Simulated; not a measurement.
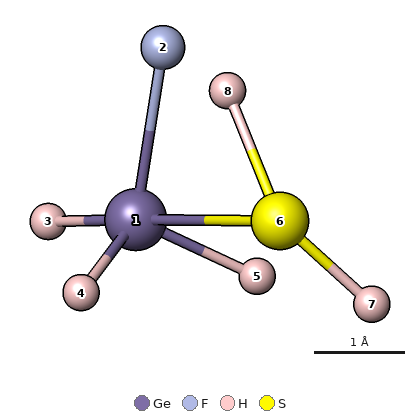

The input geometry (ball-and-stick view, seen at a tilt; atoms are numbered from 1 in the order of the input). Sticks mark near contacts. Bond lengths as drawn: F–Ge 2.03 Å, Ge–H 1.55 Å, Ge–S 2.55 Å and H–S 1.40 to 1.66 Å.

# Run report: GeH₅SF, geometry relaxation

- system: GeH₅SF
- method: RKS PBE-D4/def2-mTZVP

The input holds or restrains some coordinates. It belongs to a series of runs on one base structure; here: pulled along the bonds that form and break, towards end A. Figures and captions count atoms from 1; the log counts them from 0 in places.

The input:
```yaml
crystal:
  periodic: [false, false, false]
  atoms:
    - { symbol: Ge, position_ang: [0.0, 0.0, 0.0] }
    - { symbol: F, position_ang: [0.0, 0.0, 2.03] }
    - { symbol: H, position_ang: [1.4616, 0.0, -0.5162] }
    - { symbol: H, position_ang: [-0.73, 1.2648, -0.5162] }
    - { symbol: H, position_ang: [-0.73, -1.2648, -0.5162] }
    - { symbol: S, position_ang: [-2.4199, 0.0, 0.8041] }
    - { symbol: H, position_ang: [-3.1755, -0.8728, 0.0121] }
    - { symbol: H, position_ang: [-1.1972, 0.0, 1.926] }
basis:
  gaussian: { orbitals: def2-mTZVP }
hamiltonian:
  xc: pbe
  dispersion: d4
relax:
  f_tol: 0.15
  max_steps: 25
  restrain:
    - { distance: [0, 5], at: 3.45, k: 30.0 }
    - { distance: [7, 1], at: 2.12, k: 30.0 }
    - { distance: [0, 1], at: 1.68, k: 30.0 }
    - { distance: [7, 5], at: 1.4, k: 30.0 }
output:
  orbitals: {}
```

Machine: 2 threads of Intel Xeon @ 2.50GHz (Skylake/Cascade Lake), 32 GiB of memory available, shared host.

Command:
```bash
dft run input.yaml --threads 2 --pin off --max-ram 3072MiB --backend cpu --events-out ev --progress --plain --runs-dir out
```

What the program printed:
```
The last accepted step is kept in [file] (removed where the run ends without a failure and the disk answers)
Engine: dft, x86_64-unknown-linux-gnu
Functional definition: PBE
  parameter kappa = 0.804
  parameter beta = 0.06672455060314922
  exchange = pbe_x(kappa = kappa, mu = beta*pi^2/3)
  correlation = pbe_c(beta = beta)
932 factors; their error is unknown
mean field evaluation 1: about -70132.0958 eV, gradient 4.0e1 eV
mean field evaluation 2: about -70127.1287 eV, gradient 7.0e1 eV
mean field evaluation 4: about -70134.6142 eV, gradient 5.2e0 eV
mean field evaluation 8: about -70134.6661 eV, gradient 3.2e-1 eV
mean field evaluation 16: about -70134.6394 eV, gradient 1.0e-4 eV
mean field -70134.63941400 eV, -2577.4004594985 hartree, gradient 3.2e-5 eV, S^2 0.000000; 0 other end points of the search recorded, 0 dependent functions left out
the calculation of the forces begins
reference -70134.63944867 eV, -2577.4004607724 hartree; 31, 31 occupied and 61, 61 virtual orbitals, 932 factors
relax step   1: F+E_penalty+E_count = -70134.78319285 eV  Δ(F+E_penalty+E_count) = +0.000e0 eV  max|allowed force component| = 2.454e0 eV/Å  E_restraint = 27.64585575 eV  max|allowed force component, restraints' pulls added| = 3.323e1 eV/Å  Δτ_max = 0.0000 Å  (28 SCF iters, accepted)
  distance Ge 0 - S 5 = 2.5500 Å
  distance H 7 - F 1 = 1.2017 Å
  distance Ge 0 - F 1 = 2.0300 Å
  distance H 7 - S 5 = 1.6594 Å
these checks for a lower state are left out or cut short: starts, cluster_reference, orbital_swaps, neighbouring_geometries, increment
932 factors; their error is unknown
mean field -70135.13651750 eV, -2577.4187277150 hartree, gradient 7.6e-6 eV, S^2 0.000000; 0 other end points of the search recorded, 0 dependent functions left out
[... from here on the field's lines of each further geometry are left out, up to the last ...]
relax step   2: F+E_penalty+E_count = -70135.27754071 eV  Δ(F+E_penalty+E_count) = -4.943e-1 eV  max|allowed force component| = 3.248e0 eV/Å  E_restraint = 12.93947550 eV  max|allowed force component, restraints' pulls added| = 2.431e1 eV/Å  Δτ_max = 0.1949 Å  (34 SCF iters, accepted)
relax step   3: F+E_penalty+E_count = -70135.91745173 eV  Δ(F+E_penalty+E_count) = -6.399e-1 eV  max|allowed force component| = 4.511e0 eV/Å  E_restraint = 3.63335492 eV  max|allowed force component, restraints' pulls added| = 1.184e1 eV/Å  Δτ_max = 0.1948 Å  (32 SCF iters, accepted)
relax step   4: F+E_penalty+E_count = -70136.75934766 eV  Δ(F+E_penalty+E_count) = -8.419e-1 eV  max|allowed force component| = 3.288e0 eV/Å  E_restraint = 0.32149766 eV  max|allowed force component, restraints' pulls added| = 3.790e0 eV/Å  Δτ_max = 0.1948 Å  (29 SCF iters, accepted)
relax step   5: F+E_penalty+E_count = -70137.36763636 eV  Δ(F+E_penalty+E_count) = -6.083e-1 eV  max|allowed force component| = 1.586e0 eV/Å  E_restraint = 0.03466719 eV  max|allowed force component, restraints' pulls added| = 1.489e0 eV/Å  Δτ_max = 0.1945 Å  (27 SCF iters, accepted)
relax step   6: F+E_penalty+E_count = -70137.48145319 eV  Δ(F+E_penalty+E_count) = -1.138e-1 eV  max|allowed force component| = 1.499e0 eV/Å  E_restraint = 0.04249395 eV  max|allowed force component, restraints' pulls added| = 5.801e-1 eV/Å  Δτ_max = 0.2000 Å  (27 SCF iters, accepted)
relax step   7: F+E_penalty+E_count = -70137.50307435 eV  Δ(F+E_penalty+E_count) = -2.162e-2 eV  max|allowed force component| = 1.538e0 eV/Å  E_restraint = 0.03756971 eV  max|allowed force component, restraints' pulls added| = 1.142e-1 eV/Å  Δτ_max = 0.1818 Å  (27 SCF iters, accepted)
relax step   8: F+E_penalty+E_count = -70137.50722970 eV  Δ(F+E_penalty+E_count) = -4.155e-3 eV  max|allowed force component| = 1.378e0 eV/Å  E_restraint = 0.04519124 eV  max|allowed force component, restraints' pulls added| = 8.431e-1 eV/Å  Δτ_max = 0.1945 Å  (26 SCF iters, rejected (line search))
relax step   9: F+E_penalty+E_count = -70137.51043587 eV  Δ(F+E_penalty+E_count) = -7.362e-3 eV  max|allowed force component| = 1.537e0 eV/Å  E_restraint = 0.03707428 eV  max|allowed force component, restraints' pulls added| = 1.589e-1 eV/Å  Δτ_max = 0.0955 Å  (24 SCF iters, accepted)
relax step  10: F+E_penalty+E_count = -70137.51832236 eV  Δ(F+E_penalty+E_count) = -7.886e-3 eV  max|allowed force component| = 1.508e0 eV/Å  E_restraint = 0.03855898 eV  max|allowed force component, restraints' pulls added| = 8.780e-2 eV/Å  Δτ_max = 0.1000 Å  (24 SCF iters, accepted)
relax step  11: F+E_penalty+E_count = -70137.52237592 eV  Δ(F+E_penalty+E_count) = -4.054e-3 eV  max|allowed force component| = 1.465e0 eV/Å  E_restraint = 0.04019881 eV  max|allowed force component, restraints' pulls added| = 3.449e-1 eV/Å  Δτ_max = 0.1459 Å  (26 SCF iters, accepted)
the calculation of the forces begins
reference -70137.39679823 eV, -2577.5017914998 hartree; 31, 31 occupied and 61, 61 virtual orbitals, 932 factors
relax step  12: F+E_penalty+E_count = -70137.52448620 eV  Δ(F+E_penalty+E_count) = -2.110e-3 eV  max|allowed force component| = 1.494e0 eV/Å  E_restraint = 0.03879469 eV  max|allowed force component, restraints' pulls added| = 2.099e-2 eV/Å  Δτ_max = 0.0598 Å  (24 SCF iters, accepted)
  distance Ge 0 - S 5 = 3.4556 Å
  distance H 7 - F 1 = 2.1223 Å
  distance Ge 0 - F 1 = 1.7282 Å
  distance H 7 - S 5 = 1.3849 Å
932 factors; their error is unknown
mean field evaluation 96: about -70137.0734 eV, gradient 1.4e1 eV
```

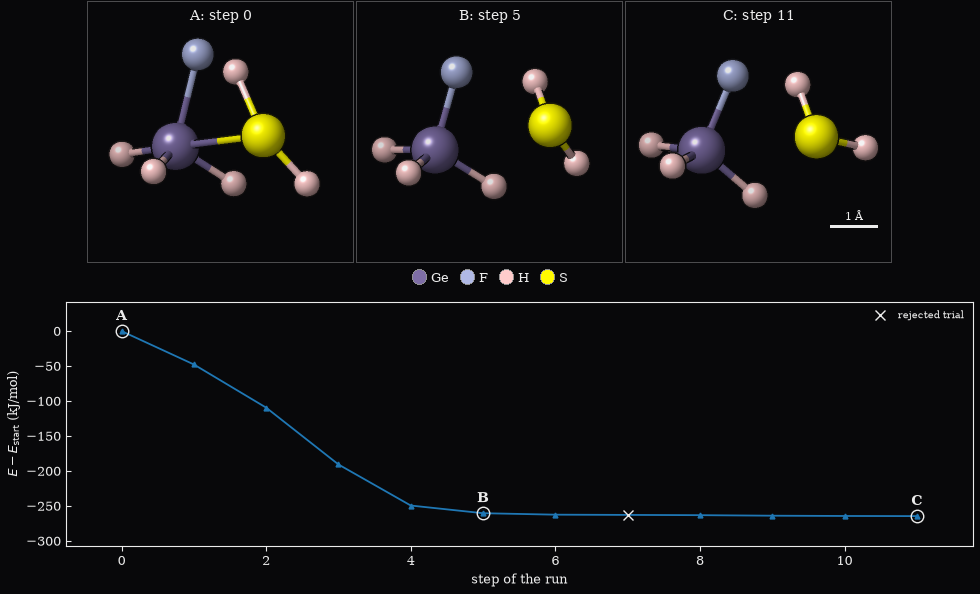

Frames of the restrained relaxation (ball-and-stick view, seen at a tilt) above the curves, on which the letters mark them (the first geometry is step 0 here and step 1 in the log).

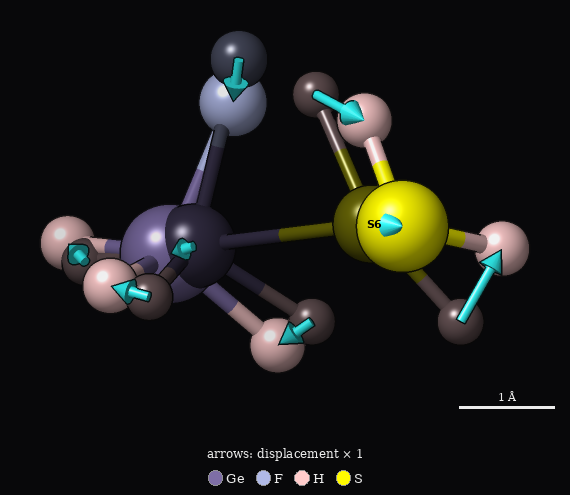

Start (faint) and end (solid) with the displacements as teal arrows, at true length (ball-and-stick view, seen at a tilt). The two geometries are laid on each other by the best rigid fit. H7 moves most after the best rigid fit: 0.89 Å. By element the largest moves are H 0.89 Å, S 0.62 Å, F 0.52 Å, Ge 0.32 Å. Among the contacts that change: Ge1–S6 2.550 → 3.456 Å, Ge1–F2 2.030 → 1.728 Å, S6–H8 1.659 → 1.385 Å, S6–H7 1.400 → 1.362 Å. Bonds break: Ge1–S6 (2.55 → 3.46 Å). Among the angles that change: H7–S6–H8 141.3° → 92.3°, F2–Ge1–H3 109.5° → 104.0°, H4–Ge1–H5 109.5° → 113.5°. The energy falls by 264.5 kJ/mol in 11 geometry steps. Largest force component: 2.5 eV/Å at the start, 1.5 eV/Å at the end. The line search rejected the trial step at point 7 (counted from 0) and went back. (Atoms are counted from 1 in the order of the input.)

```
mean field -70137.39676026 eV, -2577.5017901047 hartree, gradient 7.1e-5 eV, S^2 0.000000; 1 other end points of the search recorded, 0 dependent functions left out
the calculation of the forces begins
reference -70137.39679823 eV, -2577.5017914998 hartree; 31, 31 occupied and 61, 61 virtual orbitals, 932 factors
Total energy: -70137.52452416 eV, -2577.5064853413 hartree
Atom 0 at     0.271536     0.048992    -0.158545 Å, force     0.296970     0.197499    -1.493560 eV/Å
Atom 1 at     0.109861    -0.181365     1.546563 Å, force    -0.069020    -0.207958     1.426761 eV/Å
Atom 2 at     1.802145    -0.009019    -0.402540 Å, force     0.002849     0.006482     0.003342 eV/Å
Atom 3 at    -0.312571     1.434634    -0.503269 Å, force     0.005914     0.001751    -0.001128 eV/Å
Atom 4 at    -0.451719    -1.117328    -0.864688 Å, force    -0.007569    -0.007908     0.001369 eV/Å
Atom 5 at    -3.011251     0.145550     0.916245 Å, force     0.180064    -0.020221     0.349902 eV/Å
Atom 6 at    -3.214570    -1.199685     0.854954 Å, force     0.005200    -0.012654     0.011845 eV/Å
Atom 7 at    -1.984431     0.005420     1.834879 Å, force    -0.414407     0.043009    -0.298530 eV/Å
Dipole moment:     0.113015    -0.162121    -0.272114 e Å
```

Trajectory as extended XYZ (Å, eV, eV/Å), 12 frames, from step=1 to step=12:
```
8
Properties=species:S:1:pos:R:3:forces:R:3 step=1 energy=-70134.78319
Ge    0.0000    0.0000    0.0000   -0.8882   0.0196  -1.4729
F     0.0000    0.0000    2.0300   -0.0318   0.2495  -0.7450
H     1.4616    0.0000   -0.5162    0.6066  -0.0888   0.9107
H    -0.7300    1.2648   -0.5162    0.8983   0.2659  -0.1051
H    -0.7300   -1.2648   -0.5162    0.9531  -0.2884  -0.2893
S    -2.4199    0.0000    0.8041   -2.4543   1.4199   0.8700
H    -3.1755   -0.8728    0.0121    0.9709  -0.3760   0.9695
H    -1.1972    0.0000    1.9260   -0.0545  -1.2016  -0.1379
8
Properties=species:S:1:pos:R:3:forces:R:3 step=2 energy=-70135.27754
Ge    0.1324    0.0003    0.0023   -3.2482   0.2218  -0.0723
F     0.1204    0.0028    1.9541    0.2256   0.1081  -1.5159
H     1.4889   -0.0009   -0.5126    2.1831  -0.0930   0.0199
H    -0.7128    1.2600   -0.5139    1.0530  -0.4509   0.3822
H    -0.7121   -1.2600   -0.5160    1.0308   0.3996   0.3639
S    -2.5841    0.0197    0.9072   -1.4364   1.9202   1.1313
H    -3.1703   -0.8813    0.0198    1.1752  -0.6307   0.9301
H    -1.3533   -0.0132    1.8826   -0.9831  -1.4750  -1.2392
8
Properties=species:S:1:pos:R:3:forces:R:3 step=3 energy=-70135.91745
Ge    0.2264    0.0023    0.0223   -4.5105   0.2250  -0.0508
F     0.2700    0.0072    1.8602    0.1804  -0.0026  -0.9917
H     1.5280   -0.0024   -0.5190    3.0113  -0.0880  -0.6695
H    -0.6982    1.2477   -0.5031    1.1696  -0.6934   0.5711
H    -0.6987   -1.2484   -0.5033    1.1533   0.6446   0.5848
S    -2.7255    0.0520    0.9845   -1.3631   1.5831   0.8752
H    -3.1497   -0.8917    0.0329    1.3913  -0.3253   1.0577
H    -1.5433   -0.0397    1.8490   -1.0323  -1.3435  -1.3769
8
Properties=species:S:1:pos:R:3:forces:R:3 step=4 energy=-70136.75935
Ge    0.2644    0.0039    0.0182   -3.2877   0.1721  -1.6779
F     0.3579    0.0137    1.7565    0.1145  -0.0428   0.8747
H     1.6014   -0.0057   -0.5395    1.9195  -0.0663  -0.4925
H    -0.6599    1.2291   -0.4809    0.9191  -0.4666   0.4483
H    -0.6612   -1.2306   -0.4804    0.9256   0.4368   0.4836
S    -2.8947    0.1027    1.0668   -0.8180   0.3088   0.1109
H    -3.0953   -0.8969    0.0715    1.0325   0.4325   1.2593
H    -1.7038   -0.0890    1.8115   -0.8055  -0.7746  -1.0064
8
Properties=species:S:1:pos:R:3:forces:R:3 step=5 energy=-70137.36764
Ge    0.1946    0.0196   -0.0695   -0.1730  -0.0057  -1.5856
F     0.2727    0.0159    1.6530    0.0871  -0.0393   1.5234
H     1.6473   -0.0170   -0.5481    0.3299   0.0085  -0.0721
H    -0.5369    1.3200   -0.4782    0.0577  -0.1436  -0.0537
H    -0.5271   -1.3066   -0.4575    0.0296   0.2065  -0.0188
S    -3.0372    0.1978    1.1468    0.8313  -1.3237  -0.3027
H    -2.9721   -0.8768    0.2162   -0.1419   0.9339   0.8363
H    -1.8323   -0.2259    1.7608   -1.0206   0.3633  -0.3268
8
Properties=species:S:1:pos:R:3:forces:R:3 step=6 energy=-70137.48145
Ge    0.2072    0.0473   -0.1195    0.3506  -0.0467  -1.4994
F     0.1598   -0.0135    1.6079   -0.0082  -0.0249   1.3588
H     1.7244   -0.0438   -0.4472   -0.0753   0.0198  -0.0031
H    -0.4194    1.3653   -0.6143    0.0021   0.0100   0.0477
H    -0.5359   -1.2149   -0.6275    0.0096   0.0578   0.0024
S    -3.0150    0.1681    1.1317    0.1528   0.4215   0.6003
H    -2.9802   -0.9510    0.4017   -0.0440  -0.5801  -0.3289
H    -1.9319   -0.2303    1.8908   -0.3877   0.1425  -0.1777
8
Properties=species:S:1:pos:R:3:forces:R:3 step=7 energy=-70137.50307
Ge    0.2355    0.0351   -0.1366    0.1680   0.1625  -1.5382
F     0.1212   -0.1009    1.5814    0.0480  -0.1224   1.4375
H     1.7524   -0.0135   -0.4499    0.0205  -0.0117   0.0414
H    -0.3987    1.3773   -0.5584    0.0423  -0.0221   0.0071
H    -0.4929   -1.1958   -0.7247    0.0044   0.0079  -0.0187
S    -3.0053    0.1982    1.0534    0.1378  -0.2005   0.2637
H    -3.0294   -1.0668    0.5330   -0.0047   0.1063   0.1142
H    -1.9738   -0.1064    1.9254   -0.4163   0.0800  -0.3070
8
Properties=species:S:1:pos:R:3:forces:R:3 step=8 energy=-70137.50723 accepted=F
Ge    0.2496    0.0461   -0.1479    0.3403   0.1125  -1.3782
F     0.1192   -0.1387    1.5713   -0.0076  -0.1233   1.2450
H     1.7810   -0.0107   -0.4282   -0.1007  -0.0060   0.0433
H    -0.3487    1.4100   -0.5474    0.0070   0.0024   0.0278
H    -0.4791   -1.1578   -0.7878    0.0046   0.0176  -0.0024
S    -3.0062    0.1969    0.9929    0.2284  -0.8819   0.2624
H    -3.1277   -1.1582    0.6738    0.0440   0.7470   0.1954
H    -1.9791   -0.0604    1.8969   -0.5160   0.1316  -0.3931
8
Properties=species:S:1:pos:R:3:forces:R:3 step=9 energy=-70137.51044
Ge    0.2383    0.0443   -0.1406    0.3110   0.1177  -1.5366
F     0.1307   -0.1046    1.5768   -0.0190  -0.1253   1.4510
H     1.7628   -0.0208   -0.4325   -0.0402  -0.0028   0.0123
H    -0.3681    1.3988   -0.5564    0.0069   0.0056   0.0098
H    -0.4955   -1.1744   -0.7457   -0.0043   0.0138  -0.0117
S    -3.0095    0.1894    1.0294    0.1830  -0.2448   0.2754
H    -3.0844   -1.1079    0.5995   -0.0127   0.1334   0.0825
H    -1.9654   -0.0977    1.8932   -0.4246   0.1025  -0.2828
8
Properties=species:S:1:pos:R:3:forces:R:3 step=10 energy=-70137.51832
Ge    0.2490    0.0492   -0.1465    0.2973   0.1278  -1.5078
F     0.1266   -0.1199    1.5689   -0.0390  -0.1451   1.4299
H     1.7744   -0.0260   -0.4241   -0.0181   0.0004   0.0054
H    -0.3390    1.4179   -0.5430    0.0017   0.0061   0.0067
H    -0.4916   -1.1504   -0.7795   -0.0017   0.0119  -0.0061
S    -3.0111    0.1750    0.9925    0.1893  -0.1614   0.3177
H    -3.1270   -1.1490    0.6800   -0.0120   0.0658   0.0379
H    -1.9723   -0.0696    1.8753   -0.4175   0.0944  -0.2837
8
Properties=species:S:1:pos:R:3:forces:R:3 step=11 energy=-70137.52238
Ge    0.2658    0.0536   -0.1563    0.2704   0.1441  -1.4646
F     0.1160   -0.1527    1.5543   -0.0576  -0.1727   1.3896
H     1.7941   -0.0244   -0.4100   -0.0007   0.0015  -0.0004
H    -0.3046    1.4397   -0.5223    0.0010  -0.0040   0.0074
H    -0.4781   -1.1196   -0.8337    0.0157   0.0202   0.0036
S    -3.0111    0.1555    0.9380    0.1824  -0.3884   0.3556
H    -3.1895   -1.2022    0.8007    0.0332   0.3188   0.0374
H    -1.9837   -0.0227    1.8530   -0.4444   0.0804  -0.3286
8
Properties=species:S:1:pos:R:3:forces:R:3 step=12 energy=-70137.52449
Ge    0.2715    0.0490   -0.1585    0.2970   0.1975  -1.4936
F     0.1099   -0.1814    1.5466   -0.0690  -0.2080   1.4268
H     1.8021   -0.0090   -0.4025    0.0028   0.0065   0.0033
H    -0.3126    1.4346   -0.5033    0.0059   0.0018  -0.0011
H    -0.4517   -1.1173   -0.8647   -0.0076  -0.0079   0.0014
S    -3.0113    0.1456    0.9162    0.1801  -0.0202   0.3499
H    -3.2146   -1.1997    0.8550    0.0052  -0.0127   0.0118
H    -1.9844    0.0054    1.8349   -0.4144   0.0430  -0.2985
```

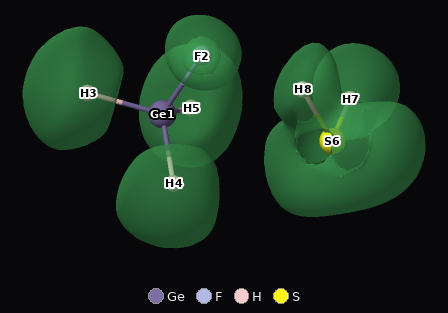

Isosurface of the electron localisation function at 0.75 (green), seen from the side. Only the valence region is drawn (cores and ρ < 0.01 e/Å³ removed). Values along the shortest contacts: Ge1···S6 (3.46 Å): the ELF is only about 0.05 between them (a non-bonded, intermolecular contact). Ge–F (1.73 Å): the ELF peaks at about 0.80 in the valence shell of F, 0.5 Å from its nucleus, and is about 0.25 at the midpoint.

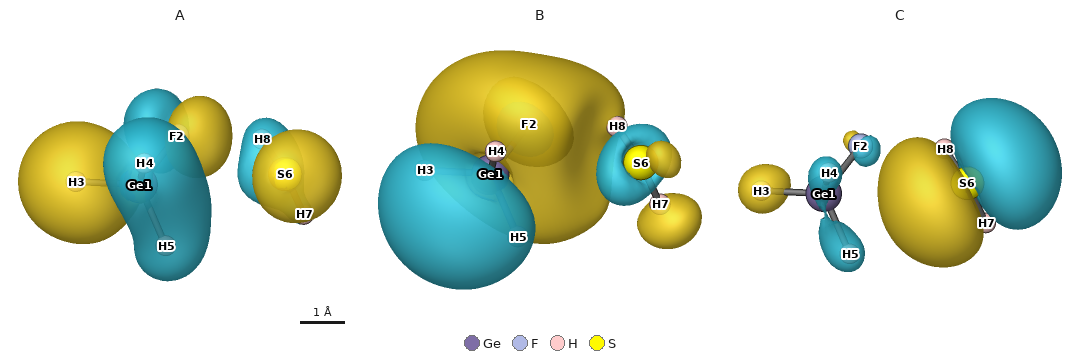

Three frontier orbitals at ±0.06 Å⁻³ᐟ² (yellow and cyan are the two phases). A is the HOMO−1 (−8.09 eV). Its weight (Hirshfeld) is mainly on F2 (30 %), Ge1 (25 %), H3 (25 %) and S6 (10 %). C is the HOMO (−6.15 eV). B is the LUMO (−0.94 eV). Its weight (Hirshfeld) is mainly on Ge1 (60 %) and F2 (15 %). The HOMO–LUMO gap is 5.21 eV between the orbital energies.

Key numbers:

```tsv
quantity	value
outcome	converged under the restraints of the input
total energy	−70137.5245 eV
mean-field energy	−70137.3968 eV
largest force (length of the vector) at the end, held atoms and coordinates included	1.536 eV/Å
wall time	19 s (CPU time 36 s)
peak memory	0.15 GiB
```
